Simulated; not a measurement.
# GdRe (CsCl type): response to moved atoms and strain

Aim: move atoms of GdRe (CsCl type) or strain its cell, and read the forces, the stress and the rise in energy. The cell was built by placing the elements on the sites of a structure type; the runs don't test whether it is the stable form.

Computed with an electronic-structure code (DFT PBE+U (U_eff = 6 eV on Gd 4f), scalar-relativistic, plane waves, PAW, unless a step's input says otherwise).

1 further run of the same task is left out (it didn't finish). Runs told in other sessions of the task aren't counted.

### 1 Starting point

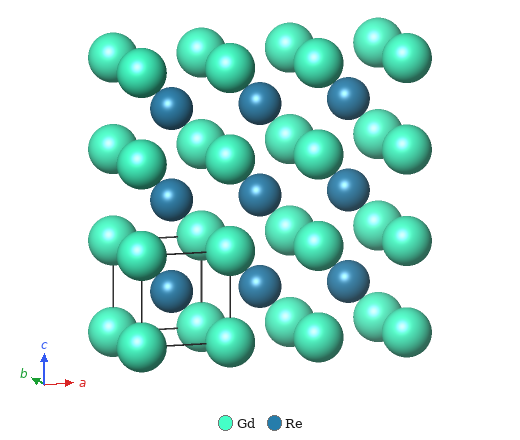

Start, viewed slightly off an axis; gadolinium teal, rhenium blue. 3×1×3 cells are drawn. Atoms on the faces are drawn again on the opposite ones.

Coordinates:

```cif
data_structure
_symmetry_space_group_name_H-M 'P 1'
_symmetry_Int_Tables_number 1
_cell_length_a 3.4754
_cell_length_b 3.4754
_cell_length_c 3.4754
_cell_angle_alpha 90.000
_cell_angle_beta 90.000
_cell_angle_gamma 90.000
_cell_volume 41.98
loop_
_atom_site_label
_atom_site_type_symbol
_atom_site_fract_x
_atom_site_fract_y
_atom_site_fract_z
_atom_site_occupancy
Gd1 Gd 0.00000 0.00000 0.00000 1
Re1 Re 0.50000 0.50000 0.50000 1
```

An earlier run at PBE+U (U_eff = 6 eV on Gd 4f) left this cell at 20.988 Å³/atom and -0.06 GPa (8×8×8 mesh).

The changes: atom 1 (Gd) moved 0.2 Å along x; strain e4 = +0.01, atoms carried along; all atoms moved at random (σ = 0.03 Å), cell strained at random (1 %).

### 2 Atom 1 (Gd) moved 0.2 Å along x

Contents of input.yaml:

```yaml
crystal:
  lattice:
    - [3.4753604083, 0.0, 0.0]
    - [0.0, 3.4753604083, 0.0]
    - [0.0, 0.0, 3.4753604083]
  atoms:
    - { symbol: Gd, position: [0.0575479883, 0.0, 0.0], spin: 7.79 }
    - { symbol: Re, position: [0.5, 0.5, 0.5] }
basis:
  ecutwfc: 420
  ecutrho_ratio: 4
kpoints:
  mp_grid: { grid: [8, 8, 8] }
hamiltonian:
  xc: pbe
  hubbard: { sites: [{ species: Gd, l: f, u_eff: 6.0 }] }
scf:
  occupations: { method: gaussian, width: 0.05 }
  lower_state_search: "off"
output:
  forces: true
  stress: true
  eigenvalues: true
  populations: true
  hubbard: { sites: [{ species: Gd, l: f }] }
  write_density: true
  write_potential: true
  elf: true
  volumetric_format: npy
magnetization:
  spin_polarized: true
checkpoint:
  read: start.run
  write: ck
  compress: false
  write_wavefunctions: false
  write_every: 100000
```

start.run holds the converged state of the cell before the atoms were moved.

On the command line:

```bash
$ dft run input.yaml --threads 2 --pin off --max-ram 2662MiB --backend cpu --events-out ev --progress --plain --runs-dir out
```

Log:

```text
Warning: checkpoint.read: the run can stay near the saved state's solution: 1 site(s) moved relative to the saved geometry (max |Δs| = 5.755e-2 fractional); the SCF starts from the saved state under `checkpoint.density_extrapolation: transplant`, in force with no word given. A run without `checkpoint.read` takes nothing of the state. A lower free energy from it at the same positions (and U, V and field ramp, if any), with starting moments typed, shows a solution that this start missed, and an equal or higher one rules none out (checkpoint.read, Limitations, in the input reference)
Warning: RAYON_NUM_THREADS=2 ignored (pool sized by the plan → 2); use --threads N
Gd: projections on atomic orbitals take those of the free atom [Kr 4d10] 4f7 5s2 5p6 5d1 6s2, of charge +0.00 (hamiltonian.pseudopotentials.projection_atoms); the dataset's partial waves leave at most 2.5e-4 of an orbital's norm unspanned inside its sphere
Re: projections on atomic orbitals take those of the free atom [Kr 4d10 4f14] 5s2 5p6 5d5 6s2, of charge +0.00 (hamiltonian.pseudopotentials.projection_atoms); the dataset's partial waves leave at most 7.1e-5 of an orbital's norm unspanned inside its sphere
Engine: dft, aarch64-unknown-linux-gnu
Pseudopotentials: kind: paw
Pseudopotential: Gd, paw, valence charge 18, recommended cutoff 420 eV (normal), Gd.paw
Pseudopotential: Re, paw, valence charge 15, recommended cutoff 420 eV (normal), Re.paw
Functional definition: PBE
  parameter kappa = 0.804
  parameter beta = 0.06672455060314922
  exchange = pbe_x(kappa = kappa, mu = beta*pi^2/3)
  correlation = pbe_c(beta = beta)
Crystal: 2 atoms, lattice volume = 41.976 Å³
Basis set: ecut = 420 eV, 799 PW (Γ), exchange–correlation on 48×48×48 points (8 copies of the dense FFT grid, shifted against one another)
Bands: 25, of which v1, the nominal top of the filled ones, is band 17 counted from 1 (16 counted from 0)
Symmetry: 8 space group operations
Space group: P4mm (ITA 99), of the structure as read, at distance tolerance 3.5e-5 Å
Magnetic group: BNS 99.163 (UNI 823), of the structure as read, at distance tolerance 3.5e-5 Å
k-points: 75 of 512 (time reversal used)
Non-local potential: Gd, projectors of the file, l = 0: 3, l = 1: 2, l = 2: 2, l = 3: 3
Non-local potential: Re, projectors of the file, l = 0: 3, l = 1: 2, l = 2: 2, l = 3: 1
PAW form: soft (Blöchl's): semilocal exchange-correlation on the pseudo side does not see the compensation charge
PAW one-centre angular grid: Gd, 590 points (default); XC on 64 Gauss nodes
PAW one-centre angular grid: Re, 590 points (default); XC on 64 Gauss nodes
Initial density: read from a saved state, or passed on in memory by an earlier SCF of this step, an earlier step, the calling program or the single point that the run made first, carried with its atoms to this geometry
Starting moments: Σ|m| = 7.79 μB on 1 of 2 sites; this step starts from the density that it was given
Initial wavefunctions: pseudopotential atomic-orbital guess
Functional: x = pbe(κ = 0.804, μ = 0.2195149727645171), c = pbe(β = 0.06672455060314922)
iter 1 solved again at ethr=5.55e-4 eV; its pass at ethr=3.10e-3 eV (dr2=1.83e-1 eV) is discarded
SCF iter   1: F=—  HF=-20196.244398 eV  |F-HF|=—  |Δ(HF+E_count)|=         —  Δρ=1.34e-1 (↑1.08e-1 ↓1.34e-1)  dr2=1.84e-1  dr2_m=5.64e0  M=7.050 μB ∫|m|=7.439 μB  β_m=0.30  ethr=5.55e-4  ⟨swp⟩=1.0  Hψ=19134  notcnv=0
preconditioner: auto → Kerker (q_TF=auto, 2.621 Å⁻¹)  [metal: Δε(μ)=0.003 eV  Ē_g=11.832 eV  σ=0.050 eV  W_gap=0.04  n_scr=18 (ndim 8)  ℏωp=27.5 eV  f_vac=0.000  D(μ)=3.07/eV (n_scr^D=32)]
spin=Collinear: Kerker preconditioning applied to the charge; magnetization (m = ρ↑ − ρ↓) channel mixes plain (no charge-response kernel on spin).
SCF iter   2: F=—  HF=-20197.477055 eV  |F-HF|=—  |Δ(HF+E_count)|=    1.23e0  Δρ=9.79e-2 (↑7.94e-2 ↓9.79e-2)  dr2=9.52e-2  dr2_m=3.02e0  M=7.043 μB ∫|m|=7.435 μB  β_m=0.65  ethr=5.55e-4  ⟨swp⟩=2.4  Hψ=7503  notcnv=0
SCF iter   3: F=—  HF=-20198.733340 eV  |F-HF|=—  |Δ(HF+E_count)|=    1.26e0  Δρ=3.56e-3 (↑3.56e-3 ↓2.14e-3)  dr2=1.12e-2  dr2_m=1.08e-3  M=7.005 μB ∫|m|=7.415 μB  β_m=0.65  ethr=2.89e-4  ⟨swp⟩=3.5  Hψ=10130  notcnv=0
SCF iter   4: F=—  HF=-20198.727980 eV  |F-HF|=—  |Δ(HF+E_count)|=   5.36e-3  Δρ=1.54e-3 (↑1.54e-3 ↓9.07e-4)  dr2=2.01e-3  dr2_m=1.57e-4  M=7.014 μB ∫|m|=7.422 μB  β_m=0.69  ethr=3.40e-5  ⟨swp⟩=2.5  Hψ=8093  notcnv=0  defer=53
SCF iter   5: F=—  HF=-20198.727432 eV  |F-HF|=—  |Δ(HF+E_count)|=   5.49e-4  Δρ=4.51e-4 (↑4.51e-4 ↓3.92e-4)  dr2=1.40e-4  dr2_m=3.29e-5  M=7.009 μB ∫|m|=7.421 μB  β_m=0.77  ethr=6.09e-6  ⟨swp⟩=2.0  Hψ=6198  notcnv=0  defer=53
SCF iter   6: F=—  HF=-20198.727386 eV  |F-HF|=—  |Δ(HF+E_count)|=   4.52e-5  Δρ=1.57e-4 (↑1.11e-4 ↓1.57e-4)  dr2=1.91e-5  dr2_m=3.55e-6  M=7.007 μB ∫|m|=7.422 μB  β_m=0.89  ethr=4.24e-7  ⟨swp⟩=2.0  Hψ=6355  notcnv=0  defer=53
SCF iter   7: F=—  HF=-20198.727390 eV  |F-HF|=—  |Δ(HF+E_count)|=   3.17e-6  Δρ=8.66e-5 (↑4.25e-5 ↓8.66e-5)  dr2=4.84e-6  dr2_m=8.73e-7  M=7.005 μB ∫|m|=7.423 μB  β_m=0.89  ethr=5.78e-8  ⟨swp⟩=2.1  Hψ=4673  notcnv=0  defer=53
SCF iter   8: F=—  HF=-20198.727389 eV  |F-HF|=—  |Δ(HF+E_count)|=   5.92e-8  Δρ=2.83e-5 (↑2.73e-5 ↓2.83e-5)  dr2=1.19e-7  dr2_m=2.75e-7  M=7.004 μB ∫|m|=7.424 μB  β_m=0.95  ethr=1.47e-8  ⟨swp⟩=2.4  Hψ=5673  notcnv=0  defer=53
SCF iter   9: F=-20198.727390 eV  HF=-20198.727390 eV  |F-HF|=4.38e-8  |Δ(HF+E_count)|=   4.76e-7  Δρ=1.52e-5 (↑1.29e-5 ↓1.52e-5)  dr2=8.23e-9  dr2_m=7.52e-8  M=7.002 μB ∫|m|=7.425 μB  ethr=3.03e-10  ⟨swp⟩=11.2  Hψ=25650  notcnv=0
SCF 1 converged in 9 iterations: F = -20198.727390 eV  dr2 = 8.23e-9
SCF converged after 9 iterations
Magnetization: 7.0025 μB (20.0012 up, 12.9988 down)
Absolute magnetization: 7.4248 μB (∫|ρ↑−ρ↓|, with the PAW one-centre terms)
Spin contamination: 0.1248 ħ² per cell (⟨S²⟩ above its minimum at these occupations)
Per-site moments (μB) at R_I (Å): [(7.0569060627153455, 1.1957894328713186), (-0.2045298807401169, 1.1957894328713186)]
Free energy (F): -20198.727390 eV
Harris-Foulkes:  -20198.727390 eV  (|F-HF|=4.38e-8)
Internal energy: -20198.723448 eV  (E = F + TS)
E sigma→0 (E₀):  -20198.725419 eV
Entropy (-TS):   -0.003942 eV (-1.971 meV/atom)
Fermi energy:    17.469693 eV
--- Per-component energies (eV) ---
  E_band       = -93.761723
  E_kinetic    = 947.280690
  E_local      = -2690.953479  (includes V_loc(G=0)·N_el)
  E_nonlocal   = 338.050416
  E_hartree    = 1067.726309
  E_xc         = -637.410494
  E_vxc        = -557.475469  (∫ρ·V_xc dr)
  E_hubbard    = 0.132512  (on-site DFT+U / exact-exchange correction)
  E_vhub       = -20.808019  (the Hubbard potential's part of the band-sum identity)
  E_paw        = -15107.101198  (= ΣΔE_a)
  E_vpaw       = -245.307923  (= ΣTr[D̂ρ^β])
  E_aug_tail   = -0.000074  (compensation charges beyond the density's cutoff)
  E_ewald      = -4116.448130
  E_smearing   = -0.003942  (= −TS)
  E_closure    = 0.000000  (closes the sum)
  Σ components = -20198.727390   (vs F -20198.727390, Δ=0.00e0)
--- Forces (eV/Å), atoms counted from 1 ---
  atom   1  Gd    -1.21732701    -0.00000000     0.00000000
  atom   2  Re     1.21735013     0.00000000     0.00000000
  max |Σ_I F_I| component: 2.31e-5 eV/Å
--- Stress (GPa, compression-positive) ---
       -0.300326       0.000000       0.000000
        0.000000       1.681392       0.000000
        0.000000       0.000000       1.681392
  P = ⅓ Tr σ = 1.0208 GPa (10.208 kbar)
--- Band table (eV; the first three rows and the last of 150) ---
  k-point 0 ↑: bands = ["-61.4420", "-26.3436", "-23.3229", "-23.3229", "-23.3177", "-3.5753", "-3.5721", "-3.5721", "10.9629", "10.9668", "10.9668", "11.0096", "11.0180", "11.0180", "11.0377", "11.2447", "14.1603", "14.3104", "17.4882", "17.6648", "17.6648", "20.8493", "21.3348", "24.5022", "24.5022"]
  k-point 1 ↑: bands = ["-61.4419", "-26.3411", "-23.3276", "-23.3219", "-23.3165", "-3.6709", "-3.5706", "-3.5692", "10.9486", "10.9683", "10.9714", "10.9985", "11.0175", "11.0206", "11.0317", "11.5724", "14.3790", "14.4946", "17.4646", "17.6449", "17.7538", "20.4642", "21.3896", "23.3433", "23.5334"]
  k-point 2 ↑: bands = ["-61.4415", "-26.3349", "-23.3370", "-23.3195", "-23.3153", "-3.9008", "-3.5622", "-3.5594", "10.9097", "10.9561", "10.9746", "10.9748", "11.0162", "11.0355", "11.0361", "12.4810", "14.8307", "15.0623", "17.4458", "17.5868", "17.9682", "19.5506", "21.2656", "21.7643", "22.1464"]
  k-point 74 ↓: bands = ["-61.5389", "-23.5023", "-23.5013", "-23.5013", "-23.1165", "-1.8695", "-1.8655", "-1.8655", "16.6015", "16.6015", "16.7758", "17.1572", "17.3743", "17.3743", "19.3045", "19.3087", "20.3613", "22.1703", "22.1794", "22.1794", "22.3142", "22.3142", "22.3179", "23.4134", "26.5305"]
Occupation matrices written to <dir>
--- Löwdin populations: 2 sites ---
  site symbol       q [e]    m [muB]
     0     Gd     18.1472     7.2427
     1     Re     14.7701    -0.2432
  spilling = 0.002509 (of n_electrons = 33.000000)
--- Occupation matrices: 1 shell (run DFT+U table (all-electron-ortho-atomic); ε = 2.31e-4) ---
  Gd0 f_4F: site group C4v (4mm)
  Gd0 f_4F up     Tr n = 6.9900  λ = 0.997 0.998 0.998 0.999 0.999 0.999 0.999  [xyz 1.00 (A2u 1.00) B2(1.00) | 3× z3 0.33 (T1u 1.00) E(0.67) | 3× z(x2-y2) 0.33 (T2u 1.00) E(0.67)]
  Gd0 f_4F dn     Tr n = 0.0344  λ = 0.003 0.003 0.003 0.006 0.006 0.006 0.006  [3× z3 0.33 (T1u 1.00) E(0.67) | 2× xyz 0.50 (A2u 0.50) B1(0.50) | 2× z(x2-y2) 0.50 (T2u 1.00) E(1.00)]
  Tr n, λ and their labels are of the run-group-symmetrised matrices; stabiliser: 8 of 16 elements of G0×{1,Θ} (closed), max defect 2.9e-15 at τ = 4.9e-5
```

Run time: 11 s. Hardware: 2 threads of Arm Neoverse V2, shared host; peak memory 0.5 GiB.

Read off: volume 20.988 Å³/atom, pressure 1.02 GPa, metallic, spin moments in the atoms' spheres Gd 7.06; Re -0.20 μB.

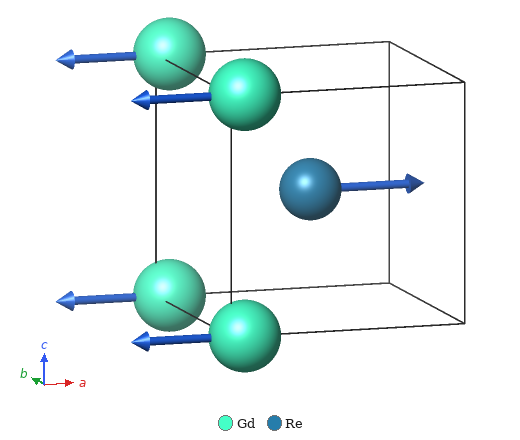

Forces on the atoms; the longest arrow is 1.22 eV/Å.

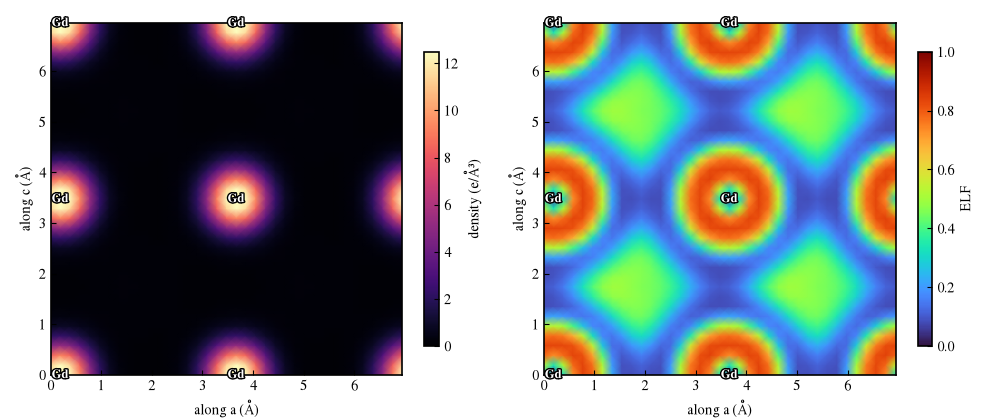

Density (left) and ELF (right) in a lattice plane of the grid's cell (edges 3.48 and 3.48 Å, at 0.000 of the third edge), which holds Gd. Only atoms in the plane are labelled. Both are smooth fields of the valence electrons: close to the nuclei they are not physical.

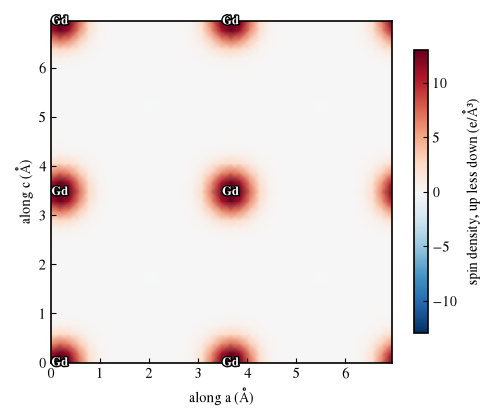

Spin density in a lattice plane of the grid's cell (edges 3.48 and 3.48 Å, at 0.000 of the third edge), which holds Gd.

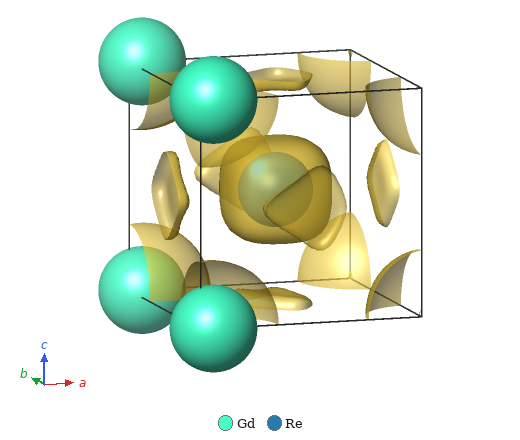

Surface of ELF = 0.43, drawn in one cell.

Outside the cores ELF peaks at 0.49 between the atoms, 1.8 Å from Re.

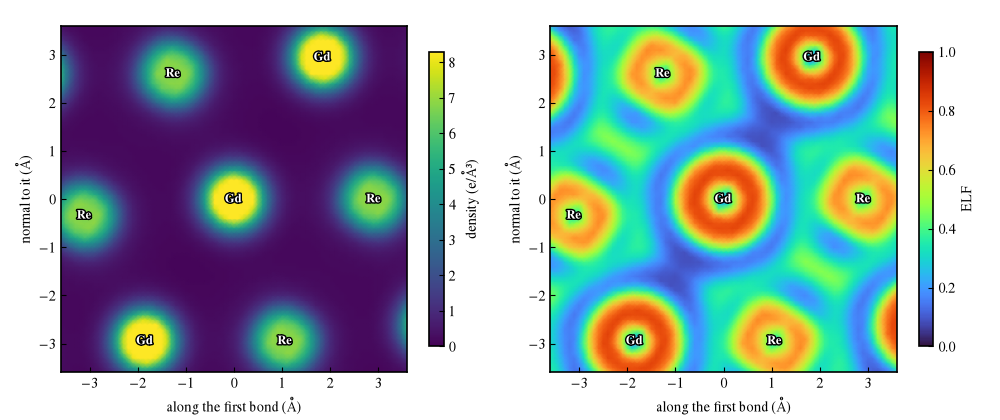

Density and ELF in the plane through atom 1 (Gd) and two of its nearest Re neighbours; the density scale stops at 8.30 e/Å³.

(Part 1 of 3 ends here.)
